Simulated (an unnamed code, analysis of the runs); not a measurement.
# Scatterers in a linear Cu chain, part 5 of 6

Wanted: T(E), conductance and thermopower of the chain with each of a few defects.

unnamed code; DFT PBEsol, plane waves, PAW; relaxation of a chain's period (the session's first sound run).

So far, conductance of the junction (G₀): step 5 (transmission, 15 atoms, spin collinear) 0.479.

### 8. Transmission between the leads, 14 atoms, spin collinear

This step: DFT PBEsol, plane waves, PAW; transmission of a junction in a chain (unnamed code).

The transmission is computed for this geometry in the same way.

Contents of input.yaml:

```yaml
crystal:
  lattice:
    - [7.5, 0.0, 0.0]
    - [0.0, 7.5, 0.0]
    - [0.0, 0.0, 29.318799029]
  atoms:
    - { symbol: Cu, position: [0.5, 0.5, 1.0e-10] }
    - { symbol: Cu, position: [0.5, 0.5, 0.0769230771] }
    - { symbol: Cu, position: [0.5, 0.5, 0.1538461541] }
    - { symbol: Cu, position: [0.5, 0.5, 0.2307692311] }
    - { symbol: Cu, position: [0.5, 0.450482259, 0.3156638376], spin: 0.05 }
    - { symbol: Cu, position: [0.5, 0.5019766779, 0.397565384], spin: 0.16 }
    - { symbol: Cu, position: [0.5, 0.2855241241, 0.4603592624], spin: 0.11 }
    - { symbol: Cu, position: [0.5, 0.5099226183, 0.5212059576], spin: 0.16 }
    - { symbol: Cu, position: [0.5, 0.4502911382, 0.6026657411] }
    - { symbol: Cu, position: [0.5, 0.5137305968, 0.6850599603] }
    - { symbol: Cu, position: [0.5, 0.5, 0.7692307691] }
    - { symbol: Cu, position: [0.5, 0.5, 0.8461538461] }
    - { symbol: Cu, position: [0.5, 0.5, 0.9230769231] }
    - { symbol: "N", position: [0.5, 0.5221747211, 0.4592979946], spin: 0.38 }
magnetization:
  spin_polarized: true
kpoints:
  mp_grid: { grid: [1, 1, 5] }
scf:
  occupations: { method: fermi_dirac, width: 0.05 }
hamiltonian:
  xc: pbesol
output:
  transmission:
    e_range: [-2, 2]
    de: 0.035
    kmesh: [1, 1]
    reduced_basis: true
    leads: [[12, 0]]
  dos: { projected: true, e_range: [-4, 3] }
  write_potential: true
  write_density: true
  volumetric_format: npy
```

Command:

```console
$ dft run input.yaml --threads 4 --pin off --max-ram 8192MiB --backend cpu --events-out ev --progress --plain --runs-dir out
```

Numbers of over 12 decimals in the logs are rounded to 6 here.

The log of the run:

```text
[...]
Crystal: 14 atoms, lattice volume = 1649.182 Å³
Basis set: ecut = 420 eV, 32305 PW (Γ)
Bands: 152, of which v1, the nominal top of the filled ones, is band 126 counted from 1 (125 counted from 0)
Symmetry: 2 space group operations
[...]
k-points: 3 of 5 (time reversal used)
[...]
Starting moments: Σ|m| = 0.86 μB on 5 of 14 sites
[...]
SCF iter   1: F=—  HF=-86009.125650 eV  |F-HF|=—  |Δ(HF+E_count)|=         —  Δρ=3.63e-2 (↑3.16e-2 ↓3.63e-2)  dr2=5.87e1  dr2_m=1.37e-1  M=1.009 μB ∫|m|=1.075 μB  β_m=0.30  ethr=3.10e-3  ⟨swp⟩=8.0  Hψ=4179  notcnv=0  defer=6
[...]
SCF iter  37: F=-86001.082311 eV  HF=-86001.082311 eV  |F-HF|=5.31e-8  |Δ(HF+E_count)|=   4.69e-9  Δρ=1.18e-6 (↑1.18e-6 ↓1.18e-6)  dr2=8.59e-8  dr2_m=1.40e-9  M=1.315 μB ∫|m|=1.521 μB  ethr=3.97e-11  ⟨swp⟩=10.8  Hψ=3365  notcnv=0
SCF 1 converged in 37 iterations: F = -86001.082311 eV  dr2 = 8.59e-8
[...]
transmission: 74 of 444 steps passed
transmission: 111 of 444 steps passed
[...]
transmission: 444 of 444 steps passed
[...]
SCF converged after 37 iterations
Magnetization: 1.3149 μB (126.6575 up, 125.3425 down)
Absolute magnetization: 1.5254 μB (∫|ρ↑−ρ↓|, with the PAW one-centre terms)
[...]
Per-site moments (μB) at R_I (Å): [(0.017133, 0.930308), (0.017876, 0.930308), (0.022601, 0.930308), (0.00937415, 0.930308), (0.050692, 1.003247), (0.159554, 0.749205), (0.106048, 0.732250), (0.155743, 0.749674), (0.042928, 1.002300), (0.00458568, 1.015620), (0.022968, 0.930308), (0.015856, 0.930308), (0.017618, 0.930308), (0.381754, 0.732250)]
Free energy (F): -86001.082311 eV
[...]
Internal energy: -86000.933337 eV  (E = F + TS)
E sigma→0 (E₀):  -86001.007824 eV
Entropy (-TS):   -0.148975 eV (-10.641 meV/atom)
Fermi energy:    -3.157906 eV
[...]
--- Band table (eV; the first three rows and the last of 6) ---
  k-point 0 ↑: bands = [... 122 lower, -3.3793, -3.3189, -3.2826, -3.2777, -3.2230, -2.9126, -2.0796, -1.7846, ... 22 higher]
  k-point 1 ↑: bands = [... 122 lower, -3.3895, -3.3190, -3.2854, -3.2751, -3.2515, -2.8640, -2.1756, -1.6896, ... 22 higher]
  k-point 2 ↑: bands = [... 122 lower, -3.4108, -3.3333, -3.2978, -3.2732, -3.2713, -2.7825, -2.2993, -1.5685, ... 22 higher]
  k-point 2 ↓: bands = [... 122 lower, -3.3077, -3.2622, -3.2575, -3.2166, -2.7723, -2.7311, -2.2493, -1.4809, ... 22 higher]
--- Transmission ---
  basis      : 497 plane waves across, 37 finite elements along
  points     : 1, standing for a mesh of 1 x 1
[...]
filled         : 35.3 meV over the level at which it is neutral
    channels       : 1.000000e0 up, 1.000000e0 down
[...]
junction   : crystal 0 to crystal 0, 0.43 to 27.49 Å
    transmission   : 1.632270e-1 up, 1.250278e-1 down
[...]
conductance    : 2.0026e13 S/m² at 300 K (2.0186e13 on every other energy)
[...]
resistance     : 4.3432e-2 Ω µm² beyond half of each lead's own
```

The job ended after 2.4 min (4 threads of Intel Xeon Platinum 8488C (Sapphire Rapids), shared host; peak memory 5.1 GiB; 9 min of CPU time).

This step gave:

```
energy at zero smearing                                       : -86001.0078 eV
total moment                                                  : 1.315 μB
absolute moment                                               : 1.525 μB
transmission at the energy nearest the Fermi level, spin up   : 0.1632
transmission at the energy nearest the Fermi level, spin down : 0.1250
step of the lead's Hamiltonian                                : 22.3 meV
conductance of the junction                                   : 0.1454 G₀
```

Transmission against energy, zero at the Fermi level:

```csv
energy (eV),spin up,spin down
-2.000,0.715,0.997
-1.790,0.0126,0.187
-1.615,0.00630,0.0238
-1.405,0.163,0.0996
-1.195,0.209,0.105
-0.985,1.39,0.964
-0.810,1.76,1.35
-0.740,2.00,1.50
-0.705,1.94,1.70
-0.600,1.99,1.50
-0.495,2.33,1.29
-0.390,1.56,1.22
-0.355,1.58,1.03
-0.215,0.405,0.406
-0.005,0.163,0.125
0.205,0.168,0.182
0.415,0.174,0.190
0.590,0.188,0.192
0.800,0.221,0.207
1.010,0.288,0.246
1.185,0.406,0.317
1.395,0.755,0.516
1.535,0.990,0.819
1.605,0.755,0.982
1.640,0.574,0.992
1.815,0.0717,0.226
```

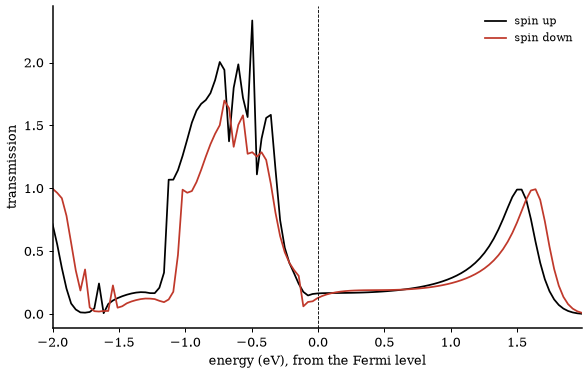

Transmission against energy.

The open channels of the lead by energy, zero at the Fermi level:

```csv
energy (eV),spin up,spin down
-2.000,1,1
-1.790,3,3
-1.615,3,3
-1.405,3,3
-1.195,3,3
-0.985,4,4
-0.810,6,6
-0.600,6,6
-0.390,4,4
-0.215,4,4
-0.005,1,1
0.205,1,1
0.415,1,1
0.590,1,1
0.800,1,1
1.010,1,1
1.185,1,1
1.395,1,1
1.605,1,1
1.815,1,1
```

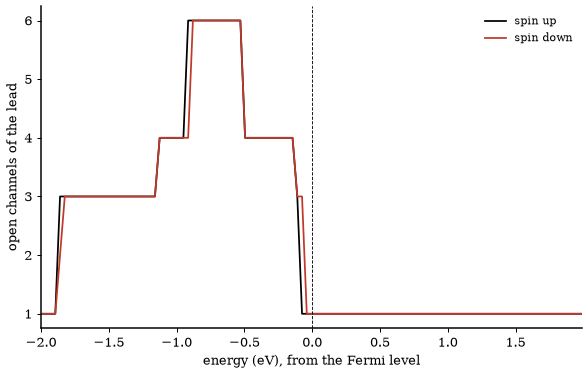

Open channels of the lead against energy.

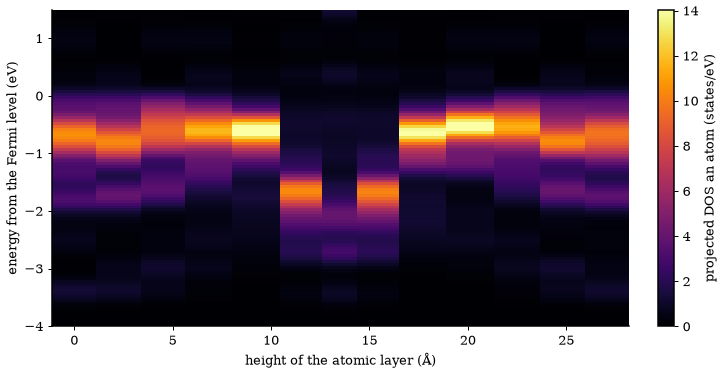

Projected DOS an atom over height of the atomic layer and energy from the Fermi level. Layers: Cu Cu Cu Cu Cu Cu CuN Cu Cu Cu Cu Cu Cu (hydrogen named only where alone); broadened by a Gaussian of 0.15 eV, since few k-points sample the long cell.

The conductance is 0.145 G₀, with 1 spin-up and 1 spin-down channels open in the lead. The lead's Hamiltonian steps by 22.3 meV, which the program lets pass, though it counts in the error estimate. The largest term of the program's error estimate is 10 %.

### 9. Conductance and thermopower from T(E), 14 atoms

This step: Landauer integrals over the computed T(E), interpolated linearly between its energies (analysis of the runs above).

Numbers from this step:

| Quantity | Value |
| --- | --- |
| conductance at 300 K, interpolated from T(E) | 0.1452 G₀ |
| thermopower at 300 K | -8.046 μV/K |
| Lorenz number over L0 | 1.090 |
| spin polarisation of the transmission | 12.38 % |

T(E) held rigid; rough near sharp steps of T(E). The conductance at 300 K by shift of the leads' level:

```csv
shift of the leads' level (eV),conductance at 300 K (G₀)
-1.50,0.108
-1.25,0.157
-1.00,1.10
-0.75,1.68
-0.50,1.52
-0.25,0.569
0.00,0.145
0.25,0.177
0.50,0.185
0.75,0.207
1.00,0.265
1.25,0.425
1.50,0.835
```

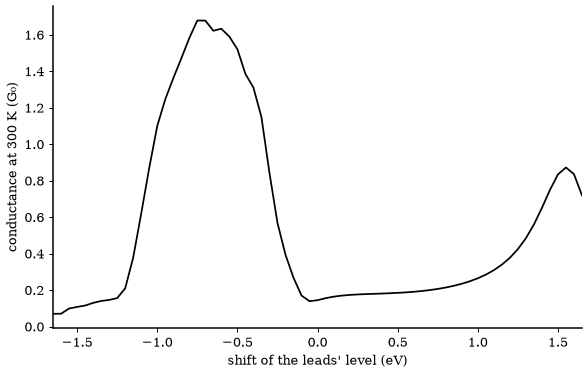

Conductance at 300 K, plotted against shift of the leads' level.

T(E) held rigid; rough near sharp steps of T(E). Thermopower at 300 K against shift of the leads' level:

```csv
shift of the leads' level (eV),thermopower at 300 K (μV/K)
-1.50,-7.59
-1.25,-28.9
-1.00,-24.7
-0.75,-4.77
-0.50,9.75
-0.25,56.9
0.00,-8.05
0.25,-1.89
0.50,-1.85
0.75,-4.98
1.00,-10.1
1.25,-18.5
1.50,-10.9
```

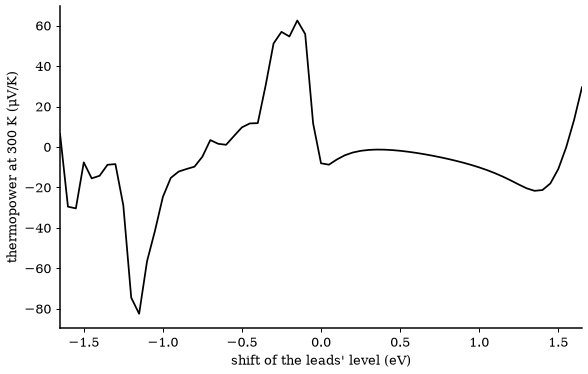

Thermopower at 300 K, plotted against shift of the leads' level.

The two levels move by half the bias each and T(E) is held rigid. Current from the zero-bias T(E) against bias:

```csv
bias (V),current from the zero-bias T(E) (μA)
0.000,0
0.100,1.13
0.200,2.33
0.300,3.82
0.400,5.76
0.500,8.28
0.600,11.7
0.700,16.3
0.800,21.8
0.900,27.7
1.000,34.0
1.100,40.8
1.200,47.8
1.300,54.9
1.400,62.0
1.500,69.3
1.600,76.5
1.700,83.3
1.800,89.6
1.900,95.6
2.000,101
```

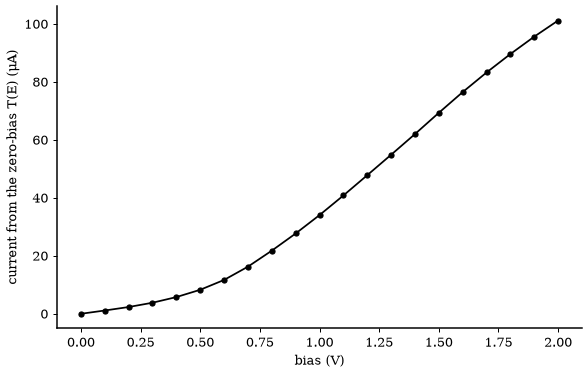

Current from the zero-bias T(E) against bias.

The thermopower is -8.05 μV/K. The Lorenz ratio is 1.09, where the Wiedemann-Franz law gives 1. Moving the level by up to 0.1 eV either way gives -8.7 to 56 μV/K.

### 10. Relaxation of the scattering region, 13 atoms, spin none

This step: DFT PBEsol, plane waves, PAW; relaxation of a junction in a chain, ends held (unnamed code).

System of this step: linear Cu chain, one Cu replaced by Sn. The cell holds 13 atoms: 12 Cu and 1 Sn. Cell: a = 7.500 Å, b = 7.500 Å, c = 29.445 Å, α = 90.0°, β = 90.0°, γ = 90.0°. Regions: held atoms, 7 atoms (7 Cu); free atoms, 6 atoms (5 Cu and 1 Sn). Vacuum lies along a and b. The structure's axis is c.

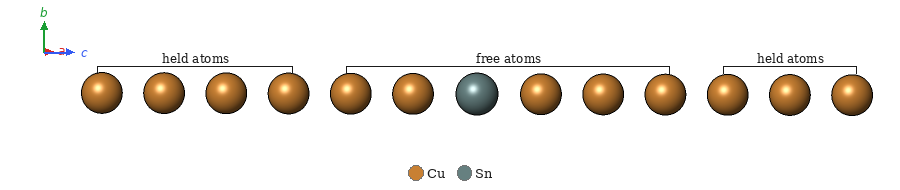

The cell of this step (copper orange, tin teal).

6 atoms at the defect are free to relax, while 7 stay where the perfect chain has them, so that the ends still repeat as a lead.

Contents of input.yaml:

```yaml
crystal:
  lattice:
    - [7.5, 0.0, 0.0]
    - [0.0, 7.5, 0.0]
    - [0.0, 0.0, 29.444799029]
  atoms:
    - { symbol: Cu, position: [0.5, 0.5, 0.0] }
    - { symbol: Cu, position: [0.5, 0.5, 0.076593908] }
    - { symbol: Cu, position: [0.5, 0.5, 0.153187816] }
    - { symbol: Cu, position: [0.5, 0.5, 0.229781725] }
    - { symbol: Cu, position: [0.5, 0.5, 0.306375633] }
    - { symbol: Cu, position: [0.5, 0.5, 0.382969541] }
    - { symbol: Sn, position: [0.5, 0.5, 0.461703046] }
    - { symbol: Cu, position: [0.5, 0.5, 0.540436551] }
    - { symbol: Cu, position: [0.5, 0.5, 0.617030459] }
    - { symbol: Cu, position: [0.5, 0.5, 0.693624367] }
    - { symbol: Cu, position: [0.5, 0.5, 0.770218275] }
    - { symbol: Cu, position: [0.5, 0.5, 0.846812184] }
    - { symbol: Cu, position: [0.5, 0.5, 0.923406092] }
kpoints:
  mp_grid: { grid: [1, 1, 3] }
scf:
  occupations: { method: fermi_dirac, width: 0.05 }
hamiltonian:
  xc: pbesol
relax:
  constraints: [{ sites: [0, 1, 2, 3, 10, 11, 12] }]
  f_tol: 0.03
  max_steps: 40
```

The log of the run:

```text
[...]
Crystal: 13 atoms, lattice volume = 1656.270 Å³
Basis set: ecut = 420 eV, 32483 PW (Γ), exchange–correlation on 108×108×400 points (8 copies of the dense FFT grid, shifted against one another)
Bands: 146, of which v1, the nominal top of the filled ones, is band 121 counted from 1 (120 counted from 0)
Symmetry: 8 space group operations
k-points: 2 of 3 (time reversal used)
[...]
SCF iter   1: F=—  HF=-84985.568301 eV  |F-HF|=—  |Δ(HF+E_count)|=         —  Δρ=5.38e-3  dr2=3.97e0  ethr=1.77e-3  ⟨swp⟩=9.0  Hψ=1358  notcnv=0
[...]
SCF iter  13: F=-84985.343347 eV  HF=-84985.343349 eV  |F-HF|=1.91e-6  |Δ(HF+E_count)|=   1.04e-5  Δρ=1.54e-5  dr2=5.89e-6  ethr=9.30e-9  ⟨swp⟩=4.0  Hψ=781  notcnv=0
SCF 1 converged in 13 iterations: F = -84985.343347 eV  dr2 = 5.89e-6
[...]
relax step   1: F+E_penalty+E_count = -84985.34334749 eV  Δ(F+E_penalty+E_count) = +0.000e0 eV  max|allowed force component| = 7.851e-1 eV/Å  Δτ_max = 0.0000 Å  (13 SCF iters, dr2 threshold 2.25e-5 eV, accepted)
[...]
SCF iter   8: F=-84985.381264 eV  HF=-84985.381272 eV  |F-HF|=8.55e-6  |Δ(HF+E_count)|=   5.85e-6  Δρ=2.43e-5  dr2=8.61e-6  ethr=1.59e-8  ⟨swp⟩=3.0  Hψ=1004  notcnv=0
SCF 2 converged in 8 iterations: F = -84985.381264 eV  dr2 = 8.61e-6
[...]
relax step   2: F+E_penalty+E_count = -84985.38126385 eV  Δ(F+E_penalty+E_count) = -3.792e-2 eV  max|allowed force component| = 2.632e-1 eV/Å  Δτ_max = 0.0474 Å  (8 SCF iters, dr2 threshold 3.85e-5 eV, accepted)
SCF iter   1: F=—  HF=-84985.388026 eV  |F-HF|=—  |Δ(HF+E_count)|=         —  Δρ=5.79e-4  dr2=1.16e-2  ethr=4.66e-5  ⟨swp⟩=3.0  Hψ=526  notcnv=0  defer=28
[...]
SCF iter   8: F=-84985.386117 eV  HF=-84985.386119 eV  |F-HF|=2.21e-6  |Δ(HF+E_count)|=   3.33e-6  Δρ=1.25e-5  dr2=1.96e-6  ethr=1.79e-9  ⟨swp⟩=3.0  Hψ=1037  notcnv=0
SCF 3 converged in 8 iterations: F = -84985.386117 eV  dr2 = 1.96e-6
relax step   3: F+E_penalty+E_count = -84985.38611657 eV  Δ(F+E_penalty+E_count) = -4.853e-3 eV  max|allowed force component| = 1.965e-2 eV/Å  Δτ_max = 0.0232 Å  (8 SCF iters, dr2 threshold 4.33e-6 eV, accepted)
[...]
SCF iter   4: F=-84985.386119 eV  HF=-84985.386119 eV  |F-HF|=4.49e-8  |Δ(HF+E_count)|=   2.47e-8  Δρ=2.43e-6  dr2=7.61e-8  ethr=4.13e-11  ⟨swp⟩=3.0  Hψ=1011  notcnv=0
SCF 4 converged in 4 iterations: F = -84985.386119 eV  dr2 = 7.61e-8
relax step   4: F+E_penalty+E_count = -84985.38611865 eV  Δ(F+E_penalty+E_count) = -2.078e-6 eV  max|allowed force component| = 1.980e-2 eV/Å  Δτ_max = 0.0000 Å  (4 SCF iters, accepted)
SCF converged after 4 iterations
Free energy (F): -84985.386119 eV
[...]
Internal energy: -84985.226360 eV  (E = F + TS)
E sigma→0 (E₀):  -84985.306239 eV
Entropy (-TS):   -0.159759 eV (-12.289 meV/atom)
Fermi energy:    -2.886803 eV
[...]
--- Forces (eV/Å), atoms counted from 1 ---
  atom   1  Cu     0.00000000     0.00000000     0.06901639
  atom   2  Cu    -0.00000000     0.00000000    -0.08346830
  atom   3  Cu     0.00000000     0.00000000     0.06792085
  atom   4  Cu    -0.00000000    -0.00000000    -0.18753729
  atom   5  Cu     0.00000000     0.00000000     0.01719057
  atom   6  Cu    -0.00000000     0.00000000    -0.01607260
  atom   7  Sn    -0.00000000    -0.00000000    -0.00027789
  atom   8  Cu     0.00000000     0.00000000     0.01779383
  atom   9  Cu    -0.00000000     0.00000000    -0.01979607
  atom  10  Cu     0.00000000    -0.00000000     0.01574713
  atom  11  Cu     0.00000000     0.00000000     0.09881104
  atom  12  Cu     0.00000000    -0.00000000     0.09028748
  atom  13  Cu    -0.00000000    -0.00000000    -0.06963336
  max |Σ_I F_I| component: 1.82e-5 eV/Å
--- Relaxed structure (4 steps of the walk, 4 accepted, 0 SCFs on fresh bases) ---
  F+E_penalty+E_count = -84985.38611865 eV   max|allowed force component| = 1.980e-2 eV/Å
  atoms:
    - { symbol: Cu, position: [0.5, 0.5, -7.692309449670331e-11] }
    - { symbol: Cu, position: [0.5, 0.5, 0.076594] }
    - { symbol: Cu, position: [0.5, 0.5, 0.153188] }
    - { symbol: Cu, position: [0.5, 0.5, 0.229782] }
    - { symbol: Cu, position: [0.5, 0.5, 0.305891] }
    - { symbol: Cu, position: [0.5, 0.5, 0.381437] }
    - { symbol: Sn, position: [0.5, 0.5, 0.462135] }
    - { symbol: Cu, position: [0.5, 0.5, 0.542834] }
    - { symbol: Cu, position: [0.5, 0.5, 0.618381] }
    - { symbol: Cu, position: [0.5, 0.5, 0.694514] }
    - { symbol: Cu, position: [0.5, 0.5, 0.770218] }
    - { symbol: Cu, position: [0.5, 0.5, 0.846812] }
    - { symbol: Cu, position: [0.5, 0.5, 0.923406] }
```

Elapsed: 27 s, on 4 threads; peak memory 2.3 GiB; 1.7 min of CPU time.

Relaxation path:

```csv
step,energy less that of the first step (eV),largest force component (eV/Å)
1,0.0000,0.7851
2,-0.0379,0.2632
3,-0.0428,0.0197
4,-0.0428,0.0198
```

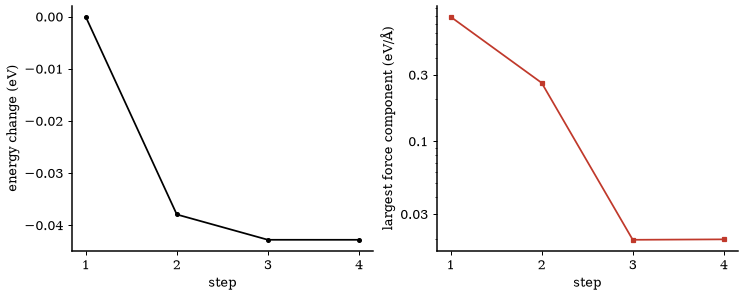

Energy and largest force along the relaxation.

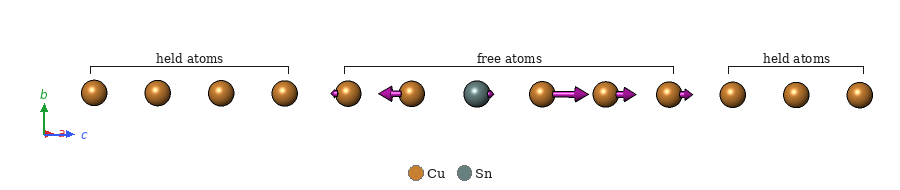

Displacements in the relaxation, exaggerated; the longest in the cell stands for 0.07 Å.

The atoms that moved most (Å):

```csv
atom,dx,dy,dz,length
Cu8,0.000,0.000,0.071,0.071
Cu6,0.000,0.000,-0.045,0.045
Cu9,0.000,0.000,0.040,0.040
Cu10,0.000,0.000,0.026,0.026
Cu5,0.000,0.000,-0.014,0.014
Sn7,0.000,0.000,0.013,0.013
```

Final coordinates:

```cif
data_structure
_symmetry_space_group_name_H-M 'P 1'
_symmetry_Int_Tables_number 1
_cell_length_a 7.5000
_cell_length_b 7.5000
_cell_length_c 29.4448
_cell_angle_alpha 90.000
_cell_angle_beta 90.000
_cell_angle_gamma 90.000
_cell_volume 1656.27
loop_
_atom_site_label
_atom_site_type_symbol
_atom_site_fract_x
_atom_site_fract_y
_atom_site_fract_z
_atom_site_occupancy
Cu1 Cu 0.50000 0.50000 0.00000 1
Cu2 Cu 0.50000 0.50000 0.07659 1
Cu3 Cu 0.50000 0.50000 0.15319 1
Cu4 Cu 0.50000 0.50000 0.22978 1
Cu5 Cu 0.50000 0.50000 0.30589 1
Cu6 Cu 0.50000 0.50000 0.38144 1
Sn7 Sn 0.50000 0.50000 0.46214 1
Cu8 Cu 0.50000 0.50000 0.54283 1
Cu9 Cu 0.50000 0.50000 0.61838 1
Cu10 Cu 0.50000 0.50000 0.69451 1
Cu11 Cu 0.50000 0.50000 0.77022 1
Cu12 Cu 0.50000 0.50000 0.84681 1
Cu13 Cu 0.50000 0.50000 0.92341 1
```

Numbers from this step:

```
energy at zero smearing : -84985.3062 eV
```

The largest force component on a free atom ends at 0.020 eV/Å, under the limit of 0.03. Sn ends nearest to Cu at 2.38 Å and Cu at 2.38 Å.

[end of part 5 of 6]

[Logs are printed without paths, hosts, clocks, repeated set-up lines and the standing remarks that a program may print on its own settings, such as how far it seeks lower states.]

[Hosts, paths, dates, database ids (printed as entryN), source tags and the programs' standing remarks are cut or masked in the printed files.]
